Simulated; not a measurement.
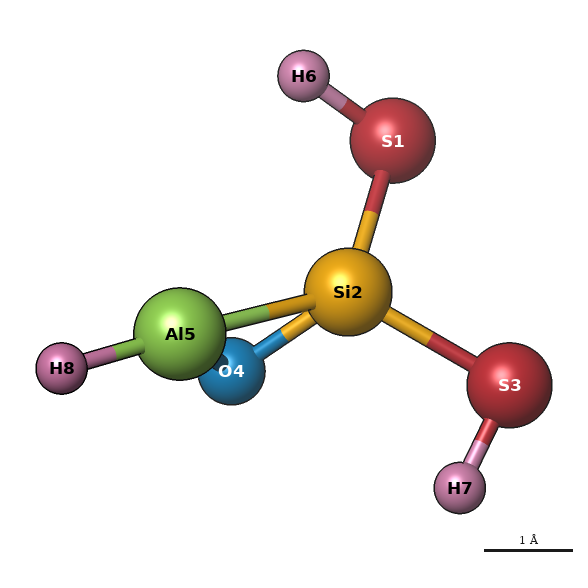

Computed geometry: PBE0-D4/def2-TZVP optimisation.

Which atoms are bonded, and how long are the bonds?

| bond | length (Å) |
| --- | --- |
| S1–Si2 | 2.128 |
| S1–H6 | 1.343 |
| Si2–S3 | 2.128 |
| Si2–O4 | 1.672 |
| Si2–Al5 | 2.282 |
| S3–H7 | 1.344 |
| O4–Al5 | 1.748 |
| Al5–H8 | 1.580 |

Run time: the PBE0-D4/def2-TZVP relaxation behind this (8 atoms in its input) took 36 s of wall time on 4 threads (processor not recorded). The program was a development build.
